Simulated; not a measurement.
# Scatterers in a linear Y chain, part 2 of 7

Which defect blocks the current most, and in which spin?

DFT PBEsol, plane waves, PAW; relaxation of a chain's period (the session's first sound run).

So far. Step 2 (The relaxed wire): The cell's length comes to 2.918 Å with no moment. That is -17 % against the start, more than a small adjustment.

**3. Bands of the perfect wire**

This step: DFT PBEsol, plane waves, PAW; channels and complex bands of a perfect chain.

At the relaxed period the Bloch states of the perfect chain are found at each energy: those that move forward count the open channels, and those that decay describe how a disturbance dies away inside the wire itself. An energy step of 0.035 eV is under the 0.039 eV that the program asks for its thermal average at 300 K.

input.yaml

```yaml
crystal:
  lattice:
    - [7.5, 0.0, 0.0]
    - [0.0, 7.5, 0.0]
    - [0.0, 0.0, 2.9178036164]
  atoms:
    - { symbol: "Y", position: [0.5, 0.5, 0.0] }
kpoints:
  mp_grid: { grid: [1, 1, 28] }
scf:
  occupations: { method: fermi_dirac, width: 0.05 }
hamiltonian:
  xc: pbesol
output:
  transmission:
    e_range: [-2, 2]
    de: 0.035
    kmesh: [1, 1]
    reduced_basis: true
    leads: [[0, 0]]
```

Started as:

```console
$ dft run input.yaml --threads 4 --pin off --max-ram 8192MiB --backend cpu --events-out ev --progress --plain --runs-dir out
```

Numbers of over 12 decimals in the logs are rounded to 6 here.

Output:

```text
[...]
Crystal: 1 atoms, lattice volume = 164.126 Å³
Basis set: ecut = 420 eV, 3225 PW (Γ)
Bands: 10, of which v1, the nominal top of the filled ones, is band 6 counted from 1 (5 counted from 0)
Symmetry: 16 space group operations
[...]
k-points: 15 of 28
[...]
SCF iter   1: F=—  HF=-3792.077661 eV  |F-HF|=—  |Δ(HF+E_count)|=         —  Δρ=6.58e-3  dr2=9.58e-2  ethr=1.77e-3  ⟨swp⟩=4.8  Hψ=874  notcnv=0
[...]
SCF iter   7: F=-3792.070912 eV  HF=-3792.070912 eV  |F-HF|=1.96e-9  |Δ(HF+E_count)|=   1.71e-7  Δρ=2.58e-6  dr2=6.34e-9  ethr=9.09e-10  ⟨swp⟩=3.1  Hψ=545  notcnv=0
SCF 1 converged in 7 iterations: F = -3792.070912 eV  dr2 = 6.34e-9
[...]
transmission: 4 of 24 steps passed
transmission: 8 of 24 steps passed
[...]
transmission: 24 of 24 steps passed
SCF converged after 7 iterations
Free energy (F): -3792.070912 eV
[...]
Internal energy: -3792.050878 eV  (E = F + TS)
E sigma→0 (E₀):  -3792.060895 eV
Entropy (-TS):   -0.020034 eV (-20.034 meV/atom)
Fermi energy:    -0.420187 eV
[...]
--- Band table (eV; the first three rows and the last of 15) ---
[...]
--- Transmission ---
  basis      : 497 plane waves across, 4 finite elements along
  points     : 1, standing for a mesh of 1 x 1
  filling    : by the input's occupations and mesh, since the crystals that have channels conduct as metals do. If one of these is a semiconductor, that mesh has misplaced its level
  energies   : 115 from -2.000000 to 1.990000 eV about the Fermi level, 0.035000 eV apart; the leads are filled to 0.000000 eV, and channels, transmission and decay are at -0.005000 eV
  crystal 0  : Y1, at the sites [0, 0], period 2.9178 Å: whole cells are its period
    offset         : up to 0.0000 Å between an atom of the period and one for which it stands
    filled         : 16.0 meV over the level at which it is neutral
    channels       : 4.000000e0 a spin
    conductance    : 5.5098e14 S/m² at 300 K; may be off by some 0.0 % by where its bands' edges are placed, 0.0 % from the distance to neutral
```

Elapsed: 6.6 s, on 4 threads of Intel Xeon Platinum 8488C (Sapphire Rapids), shared host; peak memory 0.51 GiB; 22 s of CPU time.

Numbers from this step:

| Quantity | Value |
| --- | --- |
| energy at zero smearing | -3792.0609 eV |
| channels at the energy nearest the Fermi level, one spin | 4 |
| conductance of the lead as this run defines it | 4.000 G₀ |
| band gap | 0 eV |

The open channels of the lead, one spin by energy, zero at the Fermi level:

```tsv
energy (eV)	open channels of the lead, one spin
-2.000	1
-1.510	1
-0.985	1
-0.495	3
-0.005	4
0.485	5
1.010	6
1.500	4
```

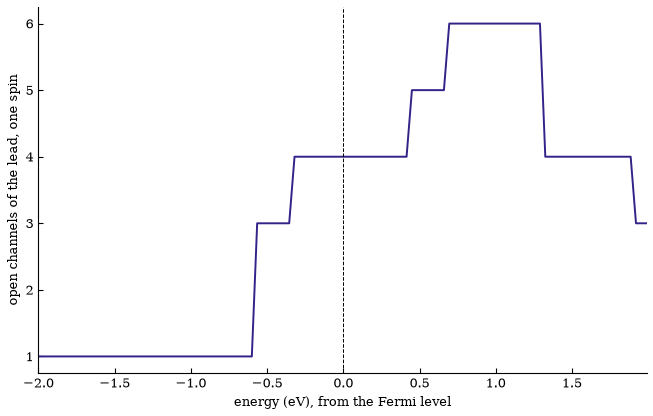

Open channels of the lead, one spin, plotted against energy.

The slowest values at each energy, most degenerate partners merged, listed up to 1.5 1/Å. Table of Im kz of the slowest decaying states by energy, zero at the Fermi level:

```tsv
energy (eV)	decay 1 (Å⁻¹)	decay 2 (Å⁻¹)	decay 3 (Å⁻¹)	decay 4 (Å⁻¹)
-2.000	0.525	0.550	0.879	0.948
-1.510	0.432	0.445	0.792	0.864
-0.985	0.291	0.317	0.683	0.762
-0.495	0.145	0.560	0.649	0.872
-0.005	0.392	0.505	0.785	0.922
0.485	0.280	0.682	0.846	1.08
1.010	0.529	0.757	1.000	1.12
1.500	0.308	0.661	0.923	1.06
```

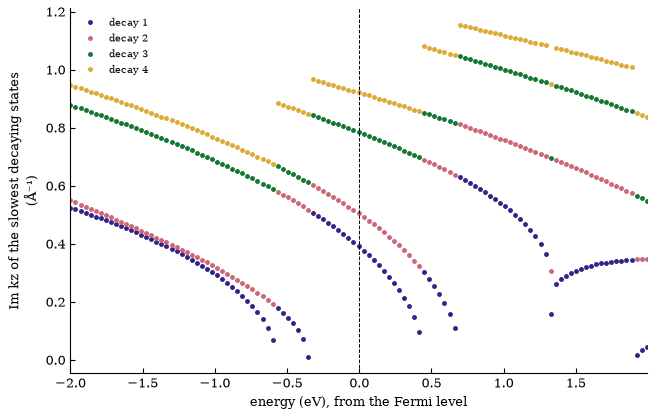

Im kz of the slowest decaying states against energy.

By hand: the program gives 5.5098 × 10^14 S/m² over the cell's cross-section of 56.25 Å² = 5.625 × 10^-19 m², so one cell conducts 3.099 × 10^-4 S. Divided by G0 = 2e²/h = 7.748 × 10^-5 S this is 4.00 G0, a resistance of 3.23 kΩ.

At the computed energy nearest the Fermi level there are 4 channels a spin, and the thermal average gives 4.00 G₀.

**4. Relaxing the junction, 13 atoms, spin none, defect S placed at the side, top site**

This step: DFT PBEsol, plane waves, PAW; relaxation of a junction in a chain, ends held.

System of this step: linear Y chain, S placed at the side, top site. The cell holds 13 atoms: 12 Y and 1 S. Its edges and angles: a = 7.500 Å, b = 7.500 Å, c = 35.014 Å, α = 90.0°, β = 90.0°, γ = 90.0°. Regions: held atoms, 7 atoms (7 Y); free atoms, 6 atoms (5 Y and 1 S). Vacuum lies along a and b. The structure's axis is c.

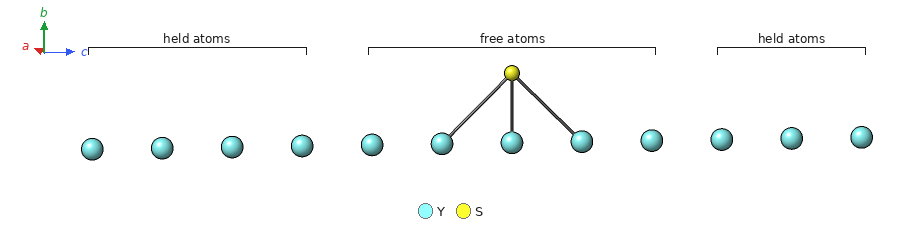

The cell of this step (yttrium teal, sulfur yellow).

6 atoms at the defect are free to relax, while 7 stay where the perfect chain has them, so that the ends still repeat as a lead.

input.yaml

```yaml
crystal:
  lattice:
    - [7.5, 0.0, 0.0]
    - [0.0, 7.5, 0.0]
    - [0.0, 0.0, 35.0136433965]
  atoms:
    - { symbol: "Y", position: [0.5, 0.5, 0.0] }
    - { symbol: "Y", position: [0.5, 0.5, 0.083333333] }
    - { symbol: "Y", position: [0.5, 0.5, 0.166666667] }
    - { symbol: "Y", position: [0.5, 0.5, 0.25] }
    - { symbol: "Y", position: [0.5, 0.5, 0.333333333] }
    - { symbol: "Y", position: [0.5, 0.5, 0.416666667] }
    - { symbol: "Y", position: [0.5, 0.5, 0.5] }
    - { symbol: "Y", position: [0.5, 0.5, 0.583333333] }
    - { symbol: "Y", position: [0.5, 0.5, 0.666666667] }
    - { symbol: "Y", position: [0.5, 0.5, 0.75] }
    - { symbol: "Y", position: [0.5, 0.5, 0.833333333] }
    - { symbol: "Y", position: [0.5, 0.5, 0.916666667] }
    - { symbol: S, position: [0.5, 0.881533333, 0.5] }
kpoints:
  mp_grid: { grid: [1, 1, 2] }
scf:
  occupations: { method: fermi_dirac, width: 0.05 }
hamiltonian:
  xc: pbesol
relax:
  constraints: [{ sites: [0, 1, 2, 3, 9, 10, 11] }]
  f_tol: 0.03
  max_steps: 40
```

Output:

```text
[...]
Crystal: 13 atoms, lattice volume = 1969.517 Å³
Basis set: ecut = 420 eV, 38549 PW (Γ), exchange–correlation on 108×108×480 points (8 copies of the dense FFT grid, shifted against one another)
Bands: 83, of which v1, the nominal top of the filled ones, is band 69 counted from 1 (68 counted from 0)
Symmetry: 4 space group operations
[...]
k-points: 2
[...]
SCF iter   1: F=—  HF=-46391.034303 eV  |F-HF|=—  |Δ(HF+E_count)|=         —  Δρ=8.12e-3  dr2=1.51e1  ethr=1.77e-3  ⟨swp⟩=8.0  Hψ=662  notcnv=0
[...]
SCF iter   8: F=-46390.704646 eV  HF=-46390.704656 eV  |F-HF|=9.69e-6  |Δ(HF+E_count)|=   2.47e-5  Δρ=2.34e-5  dr2=2.07e-5  ethr=1.63e-8  ⟨swp⟩=6.0  Hψ=670  notcnv=0
SCF 1 converged in 8 iterations: F = -46390.704646 eV  dr2 = 2.07e-5
[...]
relax step   1: F+E_penalty+E_count = -46390.70464594 eV  Δ(F+E_penalty+E_count) = +0.000e0 eV  max|allowed force component| = 2.933e0 eV/Å  Δτ_max = 0.0000 Å  (8 SCF iters, dr2 threshold 2.25e-5 eV, accepted)
[...]
SCF iter   6: F=-46391.418745 eV  HF=-46391.418768 eV  |F-HF|=2.28e-5  |Δ(HF+E_count)|=   4.56e-5  Δρ=2.87e-5  dr2=4.38e-5  ethr=7.25e-8  ⟨swp⟩=5.5  Hψ=702  notcnv=0
SCF 2 converged in 6 iterations: F = -46391.418745 eV  dr2 = 4.38e-5
relax step   2: F+E_penalty+E_count = -46391.41874515 eV  Δ(F+E_penalty+E_count) = -7.141e-1 eV  max|allowed force component| = 2.542e0 eV/Å  Δτ_max = 0.1943 Å  (6 SCF iters, dr2 threshold 1.00e-4 eV, accepted)
[...]
SCF iter   6: F=-46391.827777 eV  HF=-46391.827813 eV  |F-HF|=3.61e-5  |Δ(HF+E_count)|=   1.72e-5  Δρ=3.44e-5  dr2=6.28e-5  ethr=7.25e-8  ⟨swp⟩=5.5  Hψ=640  notcnv=0
SCF 3 converged in 6 iterations: F = -46391.827777 eV  dr2 = 6.28e-5
relax step   3: F+E_penalty+E_count = -46391.82777700 eV  Δ(F+E_penalty+E_count) = -4.090e-1 eV  max|allowed force component| = 1.009e0 eV/Å  Δτ_max = 0.1949 Å  (6 SCF iters, dr2 threshold 1.00e-4 eV, accepted)
[... from here on, the SCF cycles and remarks between the steps are left out ...]
relax step   4: F+E_penalty+E_count = -46392.14665092 eV  Δ(F+E_penalty+E_count) = -3.189e-1 eV  max|allowed force component| = 5.607e-1 eV/Å  Δτ_max = 0.1945 Å  (7 SCF iters, dr2 threshold 1.00e-4 eV, accepted)
relax step   5: F+E_penalty+E_count = -46392.44749345 eV  Δ(F+E_penalty+E_count) = -3.008e-1 eV  max|allowed force component| = 5.342e-1 eV/Å  Δτ_max = 0.1939 Å  (6 SCF iters, dr2 threshold 4.96e-5 eV, accepted)
relax step   6: F+E_penalty+E_count = -46392.79501753 eV  Δ(F+E_penalty+E_count) = -3.475e-1 eV  max|allowed force component| = 6.700e-1 eV/Å  Δτ_max = 0.1949 Å  (7 SCF iters, dr2 threshold 8.81e-5 eV, accepted)
relax step   7: F+E_penalty+E_count = -46393.18182761 eV  Δ(F+E_penalty+E_count) = -3.868e-1 eV  max|allowed force component| = 8.401e-1 eV/Å  Δτ_max = 0.1950 Å  (7 SCF iters, dr2 threshold 1.00e-4 eV, accepted)
relax step   8: F+E_penalty+E_count = -46393.59023307 eV  Δ(F+E_penalty+E_count) = -4.084e-1 eV  max|allowed force component| = 7.898e-1 eV/Å  Δτ_max = 0.1947 Å  (7 SCF iters, dr2 threshold 1.00e-4 eV, accepted)
relax step   9: F+E_penalty+E_count = -46393.89687189 eV  Δ(F+E_penalty+E_count) = -3.066e-1 eV  max|allowed force component| = 3.213e-1 eV/Å  Δτ_max = 0.1949 Å  (8 SCF iters, dr2 threshold 1.00e-4 eV, accepted)
relax step  10: F+E_penalty+E_count = -46394.00464690 eV  Δ(F+E_penalty+E_count) = -1.078e-1 eV  max|allowed force component| = 3.488e-1 eV/Å  Δτ_max = 0.2000 Å  (10 SCF iters, dr2 threshold 1.71e-5 eV, accepted)
relax step  11: F+E_penalty+E_count = -46394.04669346 eV  Δ(F+E_penalty+E_count) = -4.205e-2 eV  max|allowed force component| = 1.035e-1 eV/Å  Δτ_max = 0.2000 Å  (8 SCF iters, dr2 threshold 2.01e-5 eV, accepted)
relax step  12: F+E_penalty+E_count = -46394.05703240 eV  Δ(F+E_penalty+E_count) = -1.034e-2 eV  max|allowed force component| = 7.790e-2 eV/Å  Δτ_max = 0.1088 Å  (10 SCF iters, dr2 threshold 9.43e-7 eV, accepted)
relax step  13: F+E_penalty+E_count = -46394.05826662 eV  Δ(F+E_penalty+E_count) = -1.234e-3 eV  max|allowed force component| = 4.353e-2 eV/Å  Δτ_max = 0.0867 Å  (10 SCF iters, accepted)
relax step  14: F+E_penalty+E_count = -46394.05979973 eV  Δ(F+E_penalty+E_count) = -1.533e-3 eV  max|allowed force component| = 1.450e-2 eV/Å  Δτ_max = 0.0602 Å  (10 SCF iters, accepted)
relax step  15: F+E_penalty+E_count = -46394.06231126 eV  Δ(F+E_penalty+E_count) = -2.512e-3 eV  max|allowed force component| = 4.876e-2 eV/Å  Δτ_max = 0.1377 Å  (10 SCF iters, accepted)
relax step  16: F+E_penalty+E_count = -46394.06682969 eV  Δ(F+E_penalty+E_count) = -4.518e-3 eV  max|allowed force component| = 4.009e-2 eV/Å  Δτ_max = 0.1953 Å  (11 SCF iters, accepted)
relax step  17: F+E_penalty+E_count = -46394.07258333 eV  Δ(F+E_penalty+E_count) = -5.754e-3 eV  max|allowed force component| = 4.053e-2 eV/Å  Δτ_max = 0.1912 Å  (9 SCF iters, dr2 threshold 1.09e-6 eV, accepted)
relax step  18: F+E_penalty+E_count = -46394.07973321 eV  Δ(F+E_penalty+E_count) = -7.150e-3 eV  max|allowed force component| = 3.598e-2 eV/Å  Δτ_max = 0.1947 Å  (10 SCF iters, dr2 threshold 1.11e-6 eV, accepted)
relax step  19: F+E_penalty+E_count = -46394.08770577 eV  Δ(F+E_penalty+E_count) = -7.973e-3 eV  max|allowed force component| = 4.119e-2 eV/Å  Δτ_max = 0.1903 Å  (10 SCF iters, dr2 threshold 1.02e-6 eV, accepted)
relax step  20: F+E_penalty+E_count = -46394.09458405 eV  Δ(F+E_penalty+E_count) = -6.878e-3 eV  max|allowed force component| = 7.758e-2 eV/Å  Δτ_max = 0.1952 Å  (10 SCF iters, dr2 threshold 1.34e-6 eV, accepted)
relax step  21: F+E_penalty+E_count = -46394.10126808 eV  Δ(F+E_penalty+E_count) = -6.684e-3 eV  max|allowed force component| = 3.191e-2 eV/Å  Δτ_max = 0.1904 Å  (10 SCF iters, dr2 threshold 6.02e-6 eV, accepted)
relax step  22: F+E_penalty+E_count = -46394.10627650 eV  Δ(F+E_penalty+E_count) = -5.008e-3 eV  max|allowed force component| = 3.824e-2 eV/Å  Δτ_max = 0.1925 Å  (11 SCF iters, accepted)
relax step  23: F+E_penalty+E_count = -46394.10830573 eV  Δ(F+E_penalty+E_count) = -2.029e-3 eV  max|allowed force component| = 1.185e-2 eV/Å  Δτ_max = 0.1930 Å  (11 SCF iters, accepted)
relax step  24: F+E_penalty+E_count = -46394.10809742 eV  Δ(F+E_penalty+E_count) = +2.083e-4 eV  max|allowed force component| = 1.487e-2 eV/Å  Δτ_max = 0.0540 Å  (9 SCF iters, accepted)
SCF iter   1: F=—  HF=-46394.109829 eV  |F-HF|=—  |Δ(HF+E_count)|=         —  Δρ=4.62e-4  dr2=6.91e-3  ethr=6.49e-5  ⟨swp⟩=3.0  Hψ=285  notcnv=0
[...]
SCF iter   9: F=-46394.108530 eV  HF=-46394.108530 eV  |F-HF|=8.64e-9  |Δ(HF+E_count)|=   2.09e-8  Δρ=6.96e-7  dr2=2.06e-8  ethr=7.25e-11  ⟨swp⟩=7.0  Hψ=573  notcnv=0
SCF 25 converged in 9 iterations: F = -46394.108530 eV  dr2 = 2.06e-8
relax step  25: F+E_penalty+E_count = -46394.10852989 eV  Δ(F+E_penalty+E_count) = -4.325e-4 eV  max|allowed force component| = 3.321e-3 eV/Å  Δτ_max = 0.0347 Å  (9 SCF iters, accepted)
SCF converged after 9 iterations
Free energy (F): -46394.108530 eV
[...]
Internal energy: -46393.825975 eV  (E = F + TS)
E sigma→0 (E₀):  -46393.967252 eV
Entropy (-TS):   -0.282555 eV (-21.735 meV/atom)
Fermi energy:    -0.296632 eV
[...]
--- Forces (eV/Å), atoms counted from 1 ---
  atom   1  Y      0.00000000    -0.01458417     0.00000000
  atom   2  Y      0.00000000     0.02046782    -0.11936007
  atom   3  Y      0.00000000     0.00330994     0.11073663
  atom   4  Y      0.00000000    -0.01678317     0.16327515
  atom   5  Y     -0.00000000     0.00026649     0.00051332
  atom   6  Y     -0.00000000     0.00095095     0.00251124
  atom   7  Y      0.00000000     0.00142910     0.00000000
  atom   8  Y     -0.00000000     0.00095095    -0.00251124
  atom   9  Y     -0.00000000     0.00026649    -0.00051332
  atom  10  Y      0.00000000    -0.01678317    -0.16327515
  atom  11  Y      0.00000000     0.00330994    -0.11073663
  atom  12  Y      0.00000000     0.02046782     0.11936007
  atom  13  S      0.00000000    -0.00332105     0.00000000
  max |Σ_I F_I| component: 5.21e-5 eV/Å
--- Relaxed structure (25 steps of the walk, 25 accepted, 0 SCFs on fresh bases) ---
  F+E_penalty+E_count = -46394.10852989 eV   max|allowed force component| = 3.321e-3 eV/Å
  atoms:
    - { symbol: Y, position: [0.5, 0.5, 0.0] }
    - { symbol: Y, position: [0.5, 0.5, 0.083333333] }
    - { symbol: Y, position: [0.5, 0.5, 0.166666667] }
    - { symbol: Y, position: [0.5, 0.5, 0.25] }
    - { symbol: Y, position: [0.5, 0.472642, 0.332539] }
    - { symbol: Y, position: [0.5, 0.376983, 0.428569] }
    - { symbol: Y, position: [0.5, 0.107293, 0.5] }
    - { symbol: Y, position: [0.5, 0.376983, 0.571431] }
    - { symbol: Y, position: [0.5, 0.472642, 0.667461] }
    - { symbol: Y, position: [0.5, 0.5, 0.75] }
    - { symbol: Y, position: [0.5, 0.5, 0.833333333] }
    - { symbol: Y, position: [0.5, 0.5, 0.916666667] }
    - { symbol: S, position: [0.5, 0.449341, 0.5] }
```

The job ended after 1.7 min (4 threads; peak memory 2.3 GiB; 6.4 min of CPU time).

The steps of the relaxation (22 of 25):

```tsv
step	energy less that of the first step (eV)	largest force component (eV/Å)
1	0.0000	2.9333
2	-0.7141	2.5416
3	-1.1231	1.0092
4	-1.4420	0.5607
6	-2.0904	0.6700
7	-2.4772	0.8401
8	-2.8856	0.7898
9	-3.1922	0.3213
10	-3.3000	0.3488
11	-3.3420	0.1035
12	-3.3524	0.0779
14	-3.3552	0.0145
15	-3.3577	0.0488
16	-3.3622	0.0401
17	-3.3679	0.0405
18	-3.3751	0.0360
19	-3.3831	0.0412
20	-3.3899	0.0776
22	-3.4016	0.0382
23	-3.4037	0.0119
24	-3.4035	0.0149
25	-3.4039	0.0033
```

Forces are held to the 4 operations that the run works with; a distortion that breaks them can't arise in this run.

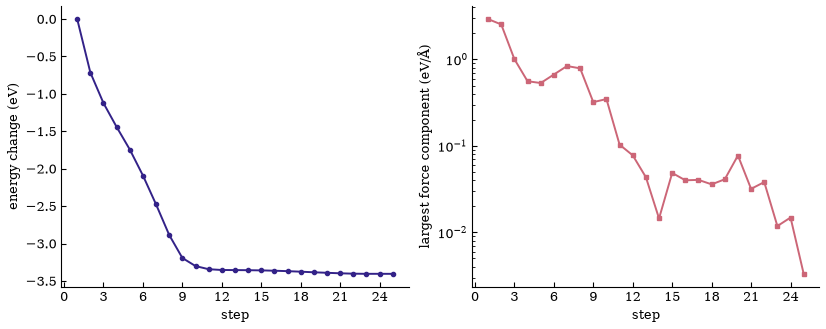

Energy and largest force along the relaxation.

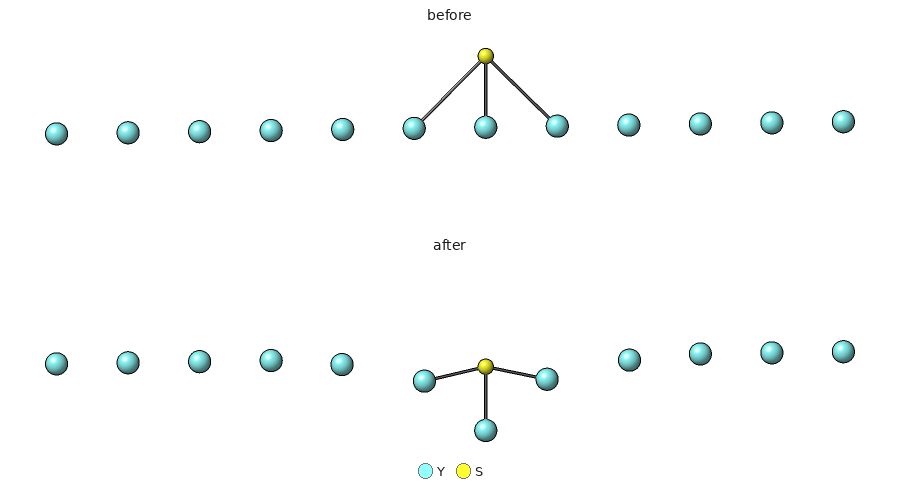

The structure before and after the relaxation, drawn at the same scale.

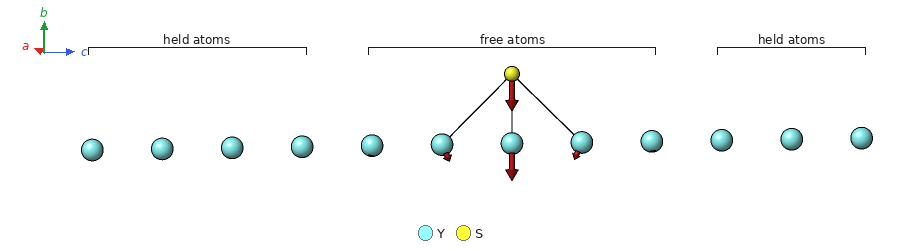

Displacements in the relaxation, scaled; the longest in the cell stands for 3.24 Å.

The atoms that moved most (Å):

```tsv
atom	dx	dy	dz	length
S13	0.000	-3.241	0.000	3.241
Y7	0.000	-2.945	0.000	2.945
Y6	0.000	-0.923	0.417	1.012
Y8	0.000	-0.923	-0.417	1.012
Y9	0.000	-0.205	0.028	0.207
Y5	0.000	-0.205	-0.028	0.207
```

The relaxed structure:

```
Y S
1.0
     7.50000    0.00000    0.00000
     0.00000    7.50000    0.00000
     0.00000    0.00000   35.01364
Y S
12 1
Direct
  0.50000 0.50000 0.00000
  0.50000 0.50000 0.08333
  0.50000 0.50000 0.16667
  0.50000 0.50000 0.25000
  0.50000 0.47264 0.33254
  0.50000 0.37698 0.42857
  0.50000 0.10729 0.50000
  0.50000 0.37698 0.57143
  0.50000 0.47264 0.66746
  0.50000 0.50000 0.75000
  0.50000 0.50000 0.83333
  0.50000 0.50000 0.91667
  0.50000 0.44934 0.50000
```

Numbers from this step:

| Quantity | Value |
| --- | --- |
| energy at zero smearing | -46393.9673 eV |

The largest force component on a free atom ends at 0.003 eV/Å, under the limit of 0.03. S ends nearest to Y at 2.56 Å, Y at 2.56 Å and Y at 2.57 Å. 3 atoms of the wire itself, hydrogen apart, moved by over 0.45 Å, up to 2.95 Å.

(Continued in part 3 of 7.)

[Logs are printed without paths, hosts, clocks, repeated set-up lines and the standing remarks that a program may print on its own settings, such as how far it seeks lower states.]

[Hosts, paths, dates, database ids (printed as entryN), source tags and the programs' standing remarks are cut or masked in the printed files.]
